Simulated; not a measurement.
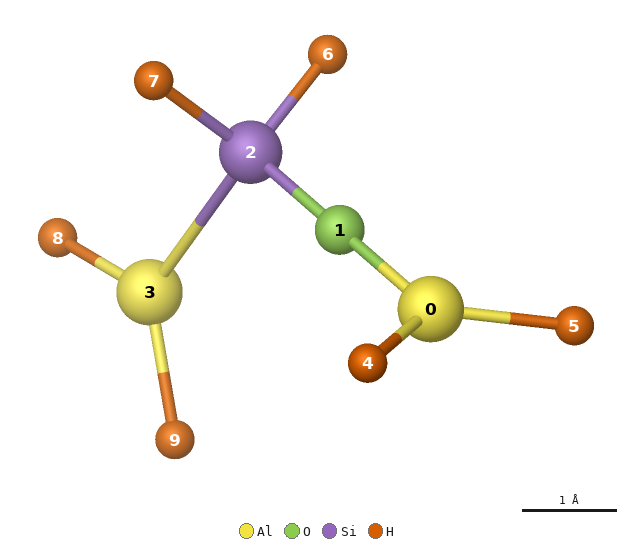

The structure as it stands in the input. Atoms are numbered from 0, in the order of the input.

Input:

```yaml
crystal:
  periodic: [false, false, false]
  atoms:
    - {symbol: Al, position_ang: [-2.284510, -0.215690, -1.068819]}
    - {symbol: O, position_ang: [-0.902709, -0.449537, -0.142371]}
    - {symbol: Si, position_ang: [0.434582, -0.678647, 0.768740]}
    - {symbol: Al, position_ang: [2.152788, 1.033496, 0.325170]}
    - {symbol: H, position_ang: [-3.411113, 0.732243, -0.495815]}
    - {symbol: H, position_ang: [-2.376420, -0.950637, -2.464305]}
    - {symbol: H, position_ang: [0.980694, -2.048011, 0.510836]}
    - {symbol: H, position_ang: [0.053192, -0.674289, 2.215900]}
    - {symbol: H, position_ang: [3.540349, 1.019360, 1.103914]}
    - {symbol: H, position_ang: [1.896146, 2.180513, -0.750152]}
basis:
  gaussian: {orbitals: "6-31G*"}
hamiltonian: {xc: {name: BLYP}, dispersion: d3bj}
md: {timestep: 0.5 fs, n_steps: 30, ensemble: nve, temperature: 700, initial_velocities: maxwell_boltzmann, seed: 14}
```

Command:

```sh
dft run in.yaml --threads 2 --pin off --events-out ev --progress --plain --max-ram 4352MiB
```

What the program printed (its end):

```
mean field -23214.92392626 eV, -853.1327186493 hartree, gradient 2.0e-5 eV, S^2 0.000000; 1 other end points of the search recorded, 0 dependent functions left out
the calculation of the forces begins
reference -23214.92438820 eV, -853.1327356254 hartree; 27, 27 occupied and 57, 57 virtual orbitals, 1021 factors
md step    30: t =    15.00 fs  T =   348.6 K  F+E_penalty+E_count = -23215.35302152 eV  E_kin = 0.360510 eV  conserved = -23214.99251148 eV  (28 SCF iters)
Total energy: -23215.35348346 eV, -853.1485045855 hartree
Atom 0 at    -2.304412    -0.274829    -1.076689 Å, force     0.103394     0.027649     0.144642 eV/Å
Atom 1 at    -0.965167    -0.426104    -0.098415 Å, force     0.072297     0.572391     0.104885 eV/Å
Atom 2 at     0.432301    -0.583057     0.724089 Å, force     0.060116    -0.925042     0.477761 eV/Å
Atom 3 at     2.206949     0.994243     0.360914 Å, force     0.126156     0.804519    -0.238847 eV/Å
Atom 4 at    -3.405458     0.486840    -0.419408 Å, force    -1.387273     0.806910     0.484982 eV/Å
Atom 5 at    -2.248990    -0.903581    -2.432582 Å, force    -0.060038    -0.608071    -1.442266 eV/Å
Atom 6 at     0.900710    -1.878795     0.173867 Å, force     0.662052    -0.502693     0.114062 eV/Å
Atom 7 at     0.057714    -0.865290     2.151556 Å, force     0.220399     0.098606     0.195744 eV/Å
Atom 8 at     3.627040     0.751200     1.089294 Å, force    -0.092464     0.093196    -0.146216 eV/Å
Atom 9 at     1.889689     2.267265    -0.642045 Å, force     0.295361    -0.367465     0.305252 eV/Å
Dipole moment:     0.036649     0.065944    -0.034648 e Å
```

The run converged.

Cost: the run behind this (10 atoms in its input) took 49 s of wall time on 2 threads of Arm Neoverse V2. The host was shared, and the program was a development build.
